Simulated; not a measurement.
## Ca on Ni(111): change of the work function

Wanted: Δφ(θ) for Ca/Ni(111), starting from the fcc site.

Method: plane-wave DFT, PBE, built-in PAW.

## (1) Set-up

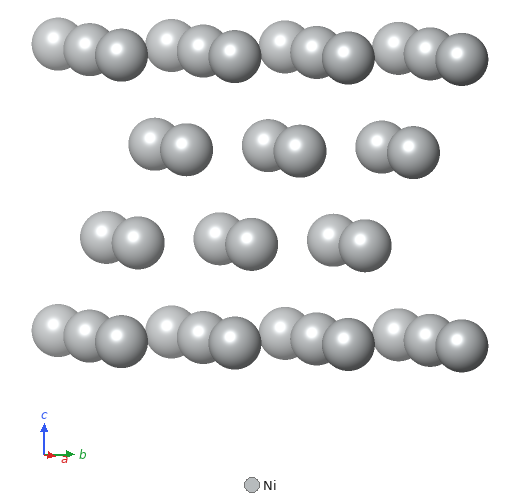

Start, viewed from the side, with the c axis up; nickel light grey. 2×3×1 cells are drawn. Some periodic images of atoms are drawn too.

The cell holds 4 atoms: 4 Ni. Cell: a = 2.489 Å, b = 2.489 Å, c = 24.097 Å, α = 90.0°, β = 90.0°, γ = 60.0°. Vacuum lies along c.

## (2) The clean slab

The bare slab comes first, as the zero from which every change is counted. The two lowest layers are held at bulk places and the upper ones relax. The dipole correction removes the false field that a one-sided slab makes across the periodic vacuum, so each face gets a flat vacuum level of its own.

input.yaml

```yaml
crystal:
  lattice:
    - [2.4890158698, 0.0, 0.0]
    - [1.2445079349, 2.1555509736, 0.0]
    - [0.0, 0.0, 24.0968188426]
  atoms:
    - { symbol: Ni, position: [0.0, 0.0, 0.3734932839], spin: 0.7 }
    - { symbol: Ni, position: [0.3333333333, 0.3333333333, 0.4578310946], spin: 0.7 }
    - { symbol: Ni, position: [0.6666666667, 0.6666666667, 0.5421689054], spin: 0.7 }
    - { symbol: Ni, position: [0.0, 0.0, 0.6265067161], spin: 0.7 }
magnetization:
  spin_polarized: true
kpoints:
  mp_grid: { grid: [12, 12, 1] }
hamiltonian:
  xc: pbe
scf:
  occupations: { method: fermi_dirac, width: 0.1 }
  convergence: { dr2_threshold: 1.0e-08 }
efield:
  axis: 3
  dipole_correction: true
  ramp_position: 0.97
  ramp_width: 0.06
relax:
  f_tol: 0.02
  max_steps: 60
  constraints: [{ sites: [0, 1] }]
output:
  write_potential: true
  write_density: true
  volumetric_format: npy
```

The run is started by

```console
> dft run input.yaml --threads 4 --pin off --max-ram 16384MiB --backend cpu --events-out ev --progress --plain --runs-dir out
```

Numbers of over 12 decimals in the logs are rounded to 6 here.

Log:

```text
Engine: dft, aarch64-unknown-linux-gnu
Pseudopotentials: kind: paw
Pseudopotential: Ni, paw, valence charge 18, recommended cutoff 420 eV (normal), Ni.paw
Functional definition: PBE
  parameter kappa = 0.804
  parameter beta = 0.066725
  exchange = pbe_x(kappa = kappa, mu = beta*pi^2/3)
  correlation = pbe_c(beta = beta)
Crystal: 4 atoms, lattice volume = 129.284 Å³
Basis set: ecut = 420 eV, 2439 PW (Γ), exchange–correlation on 36×36×324 points (8 copies of the dense FFT grid, shifted against one another)
Bands: 45, of which v1, the nominal top of the filled ones, is band 36 counted from 1 (35 counted from 0)
Symmetry: 6 space group operations
k-points: 19 of 144 (time reversal used)
Non-local potential: Ni, projectors of the file, l = 0: 3, l = 1: 2, l = 2: 3, l = 3: 1
PAW form: soft (Blöchl's): semilocal exchange-correlation on the pseudo side does not see the compensation charge
PAW one-centre angular grid: Ni, 590 points (default); XC on 64 Gauss nodes
Initial density: superposition of atomic densities (neutral atoms: chi_scale 0, normalization atom)
Starting moments: Σ|m| = 2.8 μB on 4 of 4 sites
Initial wavefunctions: pseudopotential atomic-orbital guess
Functional: x = pbe(κ = 0.804, μ = 0.219515), c = pbe(β = 0.066725)
SCF iter   1: F=—  HF=-23353.905145 eV  |F-HF|=—  |Δ(HF+E_count)|=         —  Δρ=2.86e-2 (↑1.12e-2 ↓2.86e-2)  dr2=2.62e0  dr2_m=2.76e-1  M=2.997 μB ∫|m|=3.146 μB  β_m=1.00  ethr=3.10e-3  p=0.000 e·Å  D=3.58e-13 V/Å  ΔV_dip=-0.00 eV  dr2_dipole=4.80e-7  V_vac-E_F(+/−)=7.25/7.25 eV  ⟨swp⟩=10.9  Hψ=8806  notcnv=0  defer=16
Mixer restart at iter 1: flushing history
efield: sawtooth ramp at fractional position 0.9700 (set: `efield.ramp_position`, or a place that a band, a saddle search or an elastic batch's reference lends), width 0.0600; the density the first Hamiltonian is built on has a dipole p = 0.000 e·Å; the dipole correction subtracts the counter field D = 3.58e-13 V/Å, which shifts the + side's vacuum level by -0.00 eV against the − side's; the planar-averaged density in the ramp window peaks in size at 7.6e-6 e/Å³
preconditioner: auto → LDOS  [metal: Δε(μ)=0.005 eV  Ē_g=7.174 eV  σ=0.100 eV  W_gap=0.01  n_scr=18 (ndim 8)  ℏωp=20.7 eV  f_vac=0.604  D(μ)=7.90/eV (n_scr^D=102)]
spin=Collinear: LDOS preconditioning applied to the charge; magnetization (m = ρ↑ − ρ↓) channel mixes plain (no charge-response kernel on spin).
SCF iter   2: F=—  HF=-23354.537091 eV  |F-HF|=—  |Δ(HF+E_count)|=   6.32e-1  Δρ=1.21e-2 (↑1.21e-2 ↓9.37e-3)  dr2=4.70e-1  dr2_m=6.08e-3  M=2.950 μB ∫|m|=3.239 μB  β_m=0.32  ethr=3.10e-3  p=-0.000 e·Å  D=-1.18e-5 V/Å  ΔV_dip=0.00 eV  dr2_dipole=1.68e-7  V_vac-E_F(+/−)=6.45/6.45 eV  ⟨swp⟩=2.3  Hψ=2954  notcnv=0  defer=39
density mixer auto → msr1: a metal under ldos (density of states about μ 3.85 of a free-electron gas's, 18 screened modes)
SCF iter   3: F=—  HF=-23355.900691 eV  |F-HF|=—  |Δ(HF+E_count)|=    1.36e0  Δρ=6.31e-3 (↑6.31e-3 ↓4.98e-3)  dr2=1.22e-1  dr2_m=5.55e-3  M=2.942 μB ∫|m|=3.263 μB  β_m=0.52  ethr=6.53e-4  p=-0.000 e·Å  D=-2.13e-7 V/Å  ΔV_dip=0.00 eV  dr2_dipole=6.03e-9  V_vac-E_F(+/−)=6.01/6.01 eV  ⟨swp⟩=3.0  Hψ=2841  notcnv=0  defer=40
SCF iter   4: F=—  HF=-23357.393574 eV  |F-HF|=—  |Δ(HF+E_count)|=         —  Δρ=6.98e-3 (↑4.12e-3 ↓6.98e-3)  dr2=1.03e-1  dr2_m=3.75e-3  M=2.826 μB ∫|m|=3.215 μB  β_m=0.52  ethr=1.70e-4  p=-0.000 e·Å  D=-2.46e-6 V/Å  ΔV_dip=0.00 eV  dr2_dipole=3.15e-9  V_vac-E_F(+/−)=5.44/5.44 eV  ⟨swp⟩=3.7  Hψ=3872  notcnv=0  defer=38
SCF iter   5: F=—  HF=-23357.642354 eV  |F-HF|=—  |Δ(HF+E_count)|=   2.49e-1  Δρ=4.88e-3 (↑1.50e-3 ↓4.88e-3)  dr2=3.19e-2  dr2_m=5.57e-3  M=2.736 μB ∫|m|=3.135 μB  β_m=0.76  ethr=1.43e-4  p=0.000 e·Å  D=1.02e-6 V/Å  ΔV_dip=-0.00 eV  dr2_dipole=4.32e-9  V_vac-E_F(+/−)=5.26/5.26 eV  ⟨swp⟩=2.4  Hψ=2763  notcnv=0  defer=40
SCF iter   6: F=—  HF=-23357.693928 eV  |F-HF|=—  |Δ(HF+E_count)|=   5.16e-2  Δρ=2.88e-3 (↑1.47e-3 ↓2.88e-3)  dr2=1.26e-2  dr2_m=1.52e-3  M=2.669 μB ∫|m|=3.070 μB  β_m=0.86  ethr=4.44e-5  p=-0.000 e·Å  D=-5.89e-6 V/Å  ΔV_dip=0.00 eV  dr2_dipole=2.14e-8  V_vac-E_F(+/−)=5.15/5.15 eV  ⟨swp⟩=2.2  Hψ=2708  notcnv=0  defer=40
SCF iter   7: F=—  HF=-23357.694448 eV  |F-HF|=—  |Δ(HF+E_count)|=   5.20e-4  Δρ=2.31e-3 (↑1.35e-3 ↓2.31e-3)  dr2=9.68e-3  dr2_m=5.46e-4  M=2.662 μB ∫|m|=3.065 μB  β_m=0.72  ethr=1.75e-5  p=0.000 e·Å  D=1.37e-5 V/Å  ΔV_dip=-0.00 eV  dr2_dipole=5.06e-8  V_vac-E_F(+/−)=5.06/5.06 eV  ⟨swp⟩=2.7  Hψ=3609  notcnv=0  defer=46
SCF iter   8: F=—  HF=-23357.693229 eV  |F-HF|=—  |Δ(HF+E_count)|=   1.22e-3  Δρ=4.06e-4 (↑1.85e-4 ↓4.06e-4)  dr2=3.64e-4  dr2_m=1.71e-5  M=2.660 μB ∫|m|=3.064 μB  β_m=0.68  ethr=1.34e-5  p=-0.000 e·Å  D=-3.62e-6 V/Å  ΔV_dip=0.00 eV  dr2_dipole=1.02e-8  V_vac-E_F(+/−)=5.09/5.09 eV  ⟨swp⟩=2.0  Hψ=2577  notcnv=0  defer=48
SCF iter   9: F=—  HF=-23357.693190 eV  |F-HF|=—  |Δ(HF+E_count)|=   3.90e-5  Δρ=1.79e-4 (↑7.00e-5 ↓1.79e-4)  dr2=3.02e-5  dr2_m=1.70e-5  M=2.661 μB ∫|m|=3.067 μB  β_m=0.69  ethr=5.05e-7  p=0.000 e·Å  D=3.89e-6 V/Å  ΔV_dip=-0.00 eV  dr2_dipole=1.53e-8  V_vac-E_F(+/−)=5.09/5.09 eV  ⟨swp⟩=3.2  Hψ=3585  notcnv=0  defer=48
SCF iter  10: F=—  HF=-23357.693186 eV  |F-HF|=—  |Δ(HF+E_count)|=   3.73e-6  Δρ=5.06e-5 (↑4.29e-5 ↓5.06e-5)  dr2=1.84e-6  dr2_m=2.32e-6  M=2.661 μB ∫|m|=3.067 μB  β_m=0.80  ethr=4.19e-8  p=-0.000 e·Å  D=-3.67e-6 V/Å  ΔV_dip=0.00 eV  dr2_dipole=5.53e-9  V_vac-E_F(+/−)=5.08/5.08 eV  ⟨swp⟩=2.1  Hψ=2621  notcnv=0  defer=48
SCF iter  11: F=—  HF=-23357.693187 eV  |F-HF|=—  |Δ(HF+E_count)|=   9.70e-7  Δρ=2.05e-5 (↑1.28e-5 ↓2.05e-5)  dr2=6.07e-7  dr2_m=1.91e-7  M=2.661 μB ∫|m|=3.067 μB  β_m=0.87  ethr=2.55e-9  p=0.000 e·Å  D=7.88e-6 V/Å  ΔV_dip=-0.00 eV  dr2_dipole=2.87e-8  V_vac-E_F(+/−)=5.08/5.08 eV  ⟨swp⟩=2.1  Hψ=2535  notcnv=0  defer=48
SCF iter  12: F=—  HF=-23357.693187 eV  |F-HF|=—  |Δ(HF+E_count)|=   2.51e-7  Δρ=1.80e-5 (↑1.51e-5 ↓1.80e-5)  dr2=9.33e-7  dr2_m=1.72e-8  M=2.661 μB ∫|m|=3.067 μB  β_m=0.65  ethr=8.43e-10  p=-0.000 e·Å  D=-1.24e-5 V/Å  ΔV_dip=0.00 eV  dr2_dipole=7.47e-8  V_vac-E_F(+/−)=5.08/5.08 eV  ⟨swp⟩=2.5  Hψ=3401  notcnv=0  defer=48
SCF iter  13: F=—  HF=-23357.693187 eV  |F-HF|=—  |Δ(HF+E_count)|=   2.13e-7  Δρ=3.08e-6 (↑2.15e-6 ↓3.08e-6)  dr2=3.91e-8  dr2_m=2.54e-9  M=2.661 μB ∫|m|=3.067 μB  β_m=0.82  ethr=8.43e-10  p=-0.000 e·Å  D=-2.09e-6 V/Å  ΔV_dip=0.00 eV  dr2_dipole=9.96e-9  V_vac-E_F(+/−)=5.08/5.08 eV  ⟨swp⟩=2.1  Hψ=2507  notcnv=0  defer=48
[...]
density mixer auto → msr1: a metal under ldos (density of states about μ 3.54 of a free-electron gas's, 18 screened modes)
SCF iter   3: F=—  HF=-23357.695252 eV  |F-HF|=—  |Δ(HF+E_count)|=   3.47e-6  Δρ=3.61e-4 (↑3.61e-4 ↓2.26e-4)  dr2=1.98e-4  dr2_m=3.76e-5  M=2.664 μB ∫|m|=3.069 μB  β_m=0.44  ethr=1.15e-6  p=0.001 e·Å  D=1.05e-3 V/Å  ΔV_dip=-0.03 eV  dr2_dipole=3.96e-5  V_vac-E_F(+/−)=5.05/5.08 eV  ⟨swp⟩=1.8  Hψ=2163  notcnv=0  defer=48
SCF iter   4: F=—  HF=-23357.695307 eV  |F-HF|=—  |Δ(HF+E_count)|=   5.46e-5  Δρ=1.71e-4 (↑1.71e-4 ↓1.57e-4)  dr2=3.30e-5  dr2_m=2.06e-5  M=2.663 μB ∫|m|=3.067 μB  β_m=0.46  ethr=2.74e-7  p=0.001 e·Å  D=8.26e-4 V/Å  ΔV_dip=-0.02 eV  dr2_dipole=2.43e-8  V_vac-E_F(+/−)=5.06/5.08 eV  ⟨swp⟩=1.5  Hψ=1921  notcnv=0  defer=48
SCF iter   5: F=—  HF=-23357.695322 eV  |F-HF|=—  |Δ(HF+E_count)|=   1.50e-5  Δρ=7.39e-5 (↑5.22e-5 ↓7.39e-5)  dr2=5.11e-6  dr2_m=4.02e-6  M=2.662 μB ∫|m|=3.067 μB  β_m=0.61  ethr=4.58e-8  p=0.000 e·Å  D=6.00e-4 V/Å  ΔV_dip=-0.01 eV  dr2_dipole=8.35e-7  V_vac-E_F(+/−)=5.07/5.08 eV  ⟨swp⟩=2.1  Hψ=2952  notcnv=0  defer=48
SCF iter   6: F=—  HF=-23357.695328 eV  |F-HF|=—  |Δ(HF+E_count)|=   6.07e-6  Δρ=4.54e-5 (↑4.33e-5 ↓4.54e-5)  dr2=5.56e-6  dr2_m=7.72e-7  M=2.661 μB ∫|m|=3.066 μB  β_m=0.57  ethr=7.10e-9  p=0.000 e·Å  D=4.49e-4 V/Å  ΔV_dip=-0.01 eV  dr2_dipole=1.56e-7  V_vac-E_F(+/−)=5.07/5.08 eV  ⟨swp⟩=3.1  Hψ=3518  notcnv=0  defer=48
SCF iter   7: F=—  HF=-23357.695328 eV  |F-HF|=—  |Δ(HF+E_count)|=   4.70e-7  Δρ=2.52e-5 (↑2.52e-5 ↓1.49e-5)  dr2=2.59e-6  dr2_m=2.45e-7  M=2.661 μB ∫|m|=3.065 μB  β_m=0.52  ethr=7.10e-9  p=0.000 e·Å  D=3.65e-4 V/Å  ΔV_dip=-0.01 eV  dr2_dipole=9.20e-7  V_vac-E_F(+/−)=5.07/5.08 eV  ⟨swp⟩=2.1  Hψ=2796  notcnv=0  defer=48
SCF iter   8: F=—  HF=-23357.695328 eV  |F-HF|=—  |Δ(HF+E_count)|=   1.08e-7  Δρ=1.02e-5 (↑9.82e-6 ↓1.02e-5)  dr2=4.18e-8  dr2_m=1.01e-7  M=2.661 μB ∫|m|=3.065 μB  β_m=0.69  ethr=3.59e-9  p=0.000 e·Å  D=3.80e-4 V/Å  ΔV_dip=-0.01 eV  dr2_dipole=2.27e-9  V_vac-E_F(+/−)=5.07/5.08 eV  ⟨swp⟩=2.4  Hψ=2355  notcnv=0  defer=48
SCF iter   9: F=—  HF=-23357.695329 eV  |F-HF|=—  |Δ(HF+E_count)|=   1.88e-7  Δρ=4.90e-6 (↑4.07e-6 ↓4.90e-6)  dr2=1.37e-7  dr2_m=1.16e-8  M=2.660 μB ∫|m|=3.065 μB  β_m=0.62  ethr=5.81e-11  p=0.000 e·Å  D=3.76e-4 V/Å  ΔV_dip=-0.01 eV  dr2_dipole=2.33e-9  V_vac-E_F(+/−)=5.07/5.08 eV  ⟨swp⟩=3.1  Hψ=3695  notcnv=0  defer=48
SCF iter  10: F=—  HF=-23357.695329 eV  |F-HF|=—  |Δ(HF+E_count)|=   1.76e-9  Δρ=2.50e-6 (↑2.50e-6 ↓2.27e-6)  dr2=2.53e-8  dr2_m=3.14e-9  M=2.660 μB ∫|m|=3.065 μB  β_m=0.56  ethr=5.81e-11  p=0.000 e·Å  D=3.70e-4 V/Å  ΔV_dip=-0.01 eV  dr2_dipole=7.75e-9  V_vac-E_F(+/−)=5.07/5.08 eV  ⟨swp⟩=2.3  Hψ=3262  notcnv=0  defer=48
SCF iter  11: F=—  HF=-23357.695329 eV  |F-HF|=—  |Δ(HF+E_count)|=   3.96e-9  Δρ=1.37e-6 (↑1.37e-6 ↓1.25e-6)  dr2=3.07e-9  dr2_m=1.07e-9  M=2.660 μB ∫|m|=3.065 μB  β_m=0.56  ethr=3.52e-11  p=0.000 e·Å  D=3.74e-4 V/Å  ΔV_dip=-0.01 eV  dr2_dipole=4.12e-10  V_vac-E_F(+/−)=5.07/5.08 eV  ⟨swp⟩=2.0  Hψ=2494  notcnv=0  defer=48
SCF iter  12: F=—  HF=-23357.695329 eV  |F-HF|=—  |Δ(HF+E_count)|=  3.27e-11  Δρ=9.58e-7 (↑9.58e-7 ↓4.74e-7)  dr2=1.33e-9  dr2_m=5.63e-10  M=2.660 μB ∫|m|=3.065 μB  β_m=0.78  ethr=4.27e-12  p=0.000 e·Å  D=3.75e-4 V/Å  ΔV_dip=-0.01 eV  dr2_dipole=6.93e-11  V_vac-E_F(+/−)=5.07/5.08 eV  ⟨swp⟩=2.1  Hψ=2475  notcnv=0  defer=48
SCF iter  13: F=—  HF=-23357.695329 eV  |F-HF|=—  |Δ(HF+E_count)|=   1.54e-9  Δρ=2.68e-6 (↑4.01e-7 ↓2.68e-6)  dr2=1.69e-8  dr2_m=1.71e-9  M=2.660 μB ∫|m|=3.065 μB  β_m=0.89  ethr=1.84e-12  p=0.000 e·Å  D=3.77e-4 V/Å  ΔV_dip=-0.01 eV  dr2_dipole=1.12e-11  V_vac-E_F(+/−)=5.07/5.08 eV  ⟨swp⟩=2.0  Hψ=2430  notcnv=0  defer=48
SCF iter  14: F=-23357.695329 eV  HF=-23357.695329 eV  |F-HF|=3.15e-9  |Δ(HF+E_count)|=  7.89e-10  Δρ=9.53e-7 (↑4.16e-7 ↓9.53e-7)  dr2=3.21e-9  dr2_m=1.09e-10  M=2.660 μB ∫|m|=3.065 μB  ethr=1.84e-12  p=0.000 e·Å  D=3.78e-4 V/Å  ΔV_dip=-0.01 eV  dr2_dipole=6.19e-10  V_vac-E_F(+/−)=5.07/5.08 eV  ⟨swp⟩=6.3  Hψ=10600  notcnv=0
SCF 3 converged in 14 iterations: F = -23357.695329 eV  dr2 = 3.21e-9
relax step   3: F+E_penalty+E_count = -23357.69532856 eV  Δ(F+E_penalty+E_count) = -7.170e-4 eV  max|allowed force component| = 2.492e-3 eV/Å  Δτ_max = 0.0193 Å  (14 SCF iters, accepted)
NSCF: frozen V_eff on 19 k-points
the band table was solved once a step of the walk had ended and its energy, with any forces and stress, was formed, with the checks that follow a solve (9208 applications of the Hamiltonian). They found nothing against the state; the energy, forces and stress were not computed again (output.eigenvalues in the input reference)
WARN: The output density's exchange-correlation potential varies sharply where the density is thin. Do not read a vacuum level from v_tot or v_xc, or from such a field of the output density. On a cell that repeats whose density bears no net charge and no dipole along the vacuum's axis use v_es (v_loc + v_h of the components); under efield.dipole_correction with no amplitude use v_es + v_field, which holds any externa [...]
SCF converged after 14 iterations
Magnetization: 2.6604 μB (37.3302 up, 34.6698 down)
Absolute magnetization: 3.0681 μB (∫|ρ↑−ρ↓|, with the PAW one-centre terms)
Spin contamination: 0.0397 ħ² per cell (⟨S²⟩ above its minimum at these occupations)
Per-site moments (μB) at R_I (Å): [(0.697093, 1.026719), (0.715500, 1.024444), (0.716982, 1.017614), (0.700574, 1.017614)]
Free energy (F): -23357.695329 eV
Harris-Foulkes:  -23357.695329 eV  (|F-HF|=3.15e-9)
Internal energy: -23357.459514 eV  (E = F + TS)
E sigma→0 (E₀):  -23357.577421 eV
Entropy (-TS):   -0.235815 eV (-58.954 meV/atom)
Fermi energy:    2.806611 eV
Dipole field:    D = 0.000420 V/Å  (p = 0.000300 e·Å, saw-weighted, corrected)
Work function:   Φ+ = 5.0720 eV   Φ− = 5.0821 eV
Levels:          The Fermi level and band energies are counted from a zero that moves with the ramp; work functions are not
--- Per-component energies (eV) ---
  E_band       = -2233.047890
  E_kinetic    = 1126.070206
  E_local      = -172553.846970  (includes V_loc(G=0)·N_el)
  E_nonlocal   = 2547.333296
  E_hartree    = 84594.354199
  E_xc         = -336.334423
  E_vxc        = -433.429848  (∫ρ·V_xc dr)
  E_paw        = -6522.740071  (= ΣΔE_a)
  E_vpaw       = -2107.890488  (= ΣTr[D̂ρ^β])
  E_aug_tail   = 0.002094  (compensation charges beyond the density's cutoff)
  E_efield     = 0.000000  (sawtooth field / dipole correction)
  E_vefield    = 0.000307  (∫n·V_field dr)
  E_ewald      = 67787.702154
  E_smearing   = -0.235815  (= −TS)
  E_closure    = -0.000000  (closes the sum)
  Σ components = -23357.695329   (vs F -23357.695329, Δ=0.00e0)
--- Forces (eV/Å), atoms counted from 1 ---
  atom   1  Ni    -0.00000000    -0.00000000     0.14360102
  atom   2  Ni    -0.00000000     0.00000000    -0.14452175
  atom   3  Ni     0.00000000    -0.00000000    -0.00158484
  atom   4  Ni     0.00000000     0.00000000     0.00249224
  max |Σ_I F_I| component: 1.33e-5 eV/Å
--- Band table (eV; the first three rows and the last of 38) ---
  k-point 0 ↑: bands = [... 32 lower, 1.4980, 1.6464, 1.6464, 2.0208, 2.0208, 2.1301, 2.1788, 2.1788, ... 5 higher]
  k-point 1 ↑: bands = [... 32 lower, 1.4402, 1.5080, 1.6627, 1.6938, 1.8504, 2.0182, 2.1827, 2.7997, ... 5 higher]
  k-point 2 ↑: bands = [... 32 lower, 1.2167, 1.3936, 1.5035, 1.6730, 2.0108, 2.1822, 2.1914, 3.6577, ... 5 higher]
  k-point 18 ↓: bands = [... 32 lower, 2.7441, 2.8850, 2.8850, 2.8927, 7.8453, 8.0826, 8.0958, 8.8517, ... 5 higher]
--- Relaxed structure (3 steps of the walk, 3 accepted, 0 SCFs on fresh bases) ---
  F+E_penalty+E_count = -23357.69532856 eV   max|allowed force component| = 2.492e-3 eV/Å
  atoms:
    - { symbol: Ni, position: [0.0, 0.0, 0.373493] }
    - { symbol: Ni, position: [0.333333, 0.333333, 0.4578310946] }
    - { symbol: Ni, position: [0.666667, 0.666667, 0.541888] }
    - { symbol: Ni, position: [0, 0.0, 0.625102] }
```

Wall time 29 s (4 threads of Arm Neoverse V1, shared host); peak memory 0.53 GiB.

Relaxation path:

```csv
step,energy less that of the first step (eV),largest force component (eV/Å)
1,0.0000,0.1468
2,-0.0014,0.0868
3,-0.0021,0.0025
```

Forces are held to the 6 operations that the run works with; a distortion that breaks them can't arise in this run.

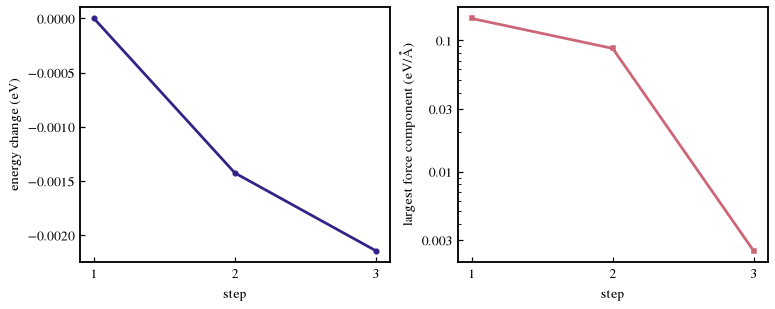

Energy and largest force along the relaxation.

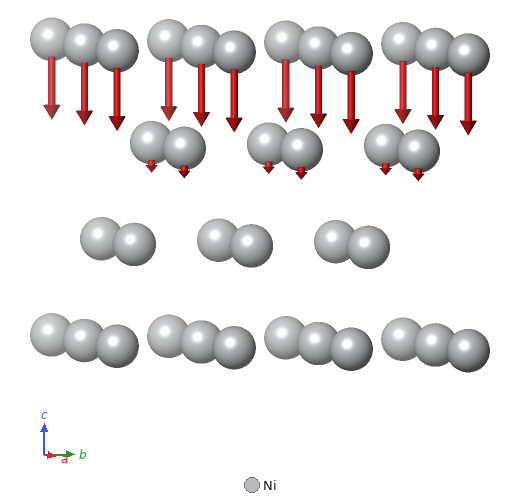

Displacements in the relaxation, exaggerated; the longest in the cell stands for 0.03 Å. 2×3×1 cells are drawn. Some periodic images of atoms are drawn too.

The atoms that moved most (Å):

```csv
atom,dx,dy,dz,length
Ni4,0.000,0.000,-0.034,0.034
Ni3,0.000,0.000,-0.007,0.007
```

Numbers from this step:

- energy at zero smearing: -23357.5774 eV
- total moment: 2.660 μB
- site moments: 0.6971, 0.7155, 0.7170, 0.7006 μB
- work function, upper face: 5.072 eV
- dipole along the normal: 3.00e-4 e·Å

Running mean over 2.032 Å of the planar mean; the ramp of the sawtooth is left out. The electron's electrostatic potential energy less the Fermi level by z:

```csv
z (Å),electron's electrostatic potential energy less the Fermi level (eV)
4,5.08
6,5.03
8,-3.19
10,-10.3
12,-10.5
14,-10.6
16,-3.97
18,5.01
20,5.07
```

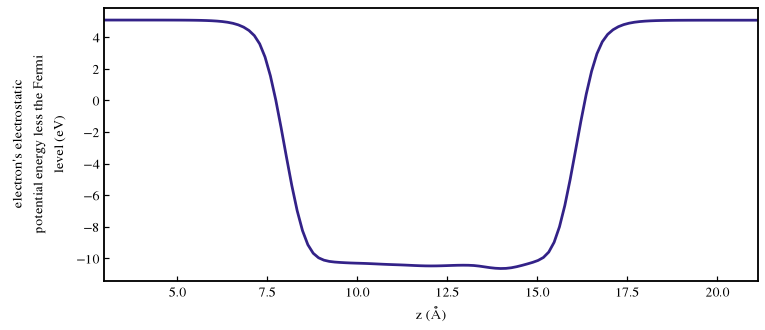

Electron's electrostatic potential energy less the Fermi level against z.

Site moment by atom:

```csv
atom,site moment (μB)
Ni1,0.697
Ni2,0.716
Ni3,0.717
Ni4,0.701
```

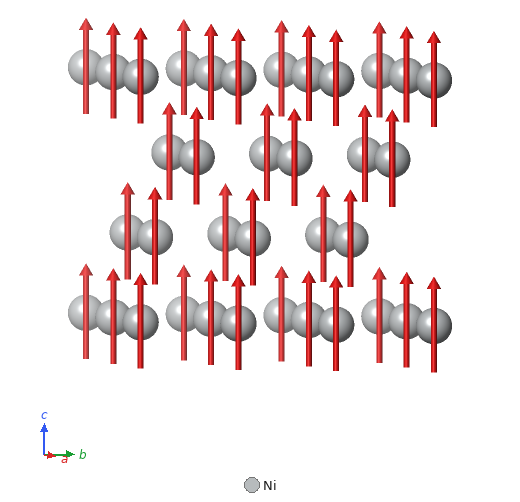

Site moment as arrows, the longest 0.717 μB. Up and down stand for the sign. Arrows give size and sign along the axis of quantisation, drawn up and down the page. 2×3×1 cells are drawn. Some periodic images of atoms are drawn too.

The relaxation took 3 steps and lowered the energy by 0.0021 eV; the largest force on the free atoms ends at 0.0025 eV/Å.

The work function of the upper face is 5.07 eV.

(Continued in part 2 of 4.)

[Logs are printed without paths, hosts, clocks, repeated set-up lines and the standing remarks that a program may print on its own settings, such as how far it seeks lower states.]

[Hosts, paths, dates, database ids (printed as entryN), source tags and the programs' standing remarks are cut or masked in the printed files.]

[Maps of the electrostatic potential energy from the program leave out the sawtooth potential of an applied field or a dipole correction, so their vacuum need not be flat; planar profiles and work functions include it.]
